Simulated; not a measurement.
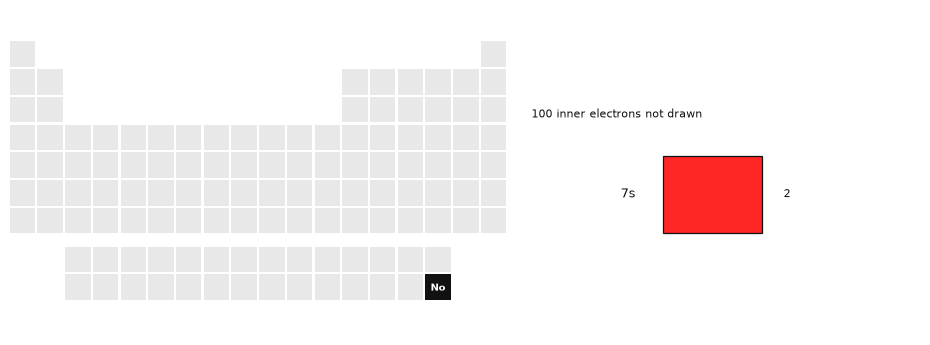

Figure 1. Left, the place of nobelium in the periodic table; right, the outer shells as the input fills them: a box for each of the 2l + 1 orbitals, shaded by the share of the shell that is filled, with the electron count at the right.

Atomic calculation for No

System: a free No atom in the configuration [Rn] 5f14 7s2.
Method: scalar-relativistic Kohn-Sham, PBE, spin-unpolarised, spherical densities, point nucleus (the in-house radial solver).

### Input
```
Z 102
configuration [Rn] 5f14 7s2
relativity scalar-relativistic
functional pbe,pbe
spin unpolarised
nucleus point
c 137.035999084
history 1
mixing 0.5
max_iterations 65
```

Energies in input and log are in hartree, lengths in bohr.

Launched within a batch (the task file carries these settings):
```bash
python <driver script> task.json out
```

### Log
```
1s      1   2.0000       -5529.86459582
2s      1   2.0000       -1077.30044476
2p      1   6.0000        -854.53938421
3s      1   2.0000        -280.46424990
3p      1   6.0000        -220.13810240
3d      1  10.0000        -176.64557450
4s      1   2.0000         -75.44780369
4p      1   6.0000         -55.87078048
4d      1  10.0000         -39.29311097
4f      1  14.0000         -22.74488595
5s      1   2.0000         -17.41315471
5p      1   6.0000         -11.11061193
5d      1  10.0000          -5.38394999
5f      1  14.0000          -0.21236519
6s      1   2.0000          -2.35221043
6p      1   6.0000          -0.94089508
7s      1   2.0000          -0.15169714
Etot -36592.49316600809
Ekin 45546.736177841565
Encl -94980.22547353985
Eh 13413.249455635338
Exc -572.2533259451476
err 2.0175388233765008e-08
it 57
```

### Outcome

- outcome: converged
- total energy: −36592.4932 hartree
- kinetic energy: 45546.7362 hartree
- electron–nucleus energy: −94980.2255 hartree
- Hartree energy: 13413.2495 hartree
- exchange–correlation energy: −572.253326 hartree
- radius at density 0.001 e/bohr³: 4.95 bohr
- SCF iterations: 57
- hardware: 1 thread of Intel Xeon, 149 GiB of memory available, shared host
- wall time: 0.68 s

### What is odd here

A numerical setting was moved from its usual value: mixing history nhist = 1, mixing factor beta = 0.5. The program ran to the end, and its total energy equals that of the same run with the usual input (−36592.49317 hartree) within 10⁻⁵ hartree, so the oddity leaves no trace in it.
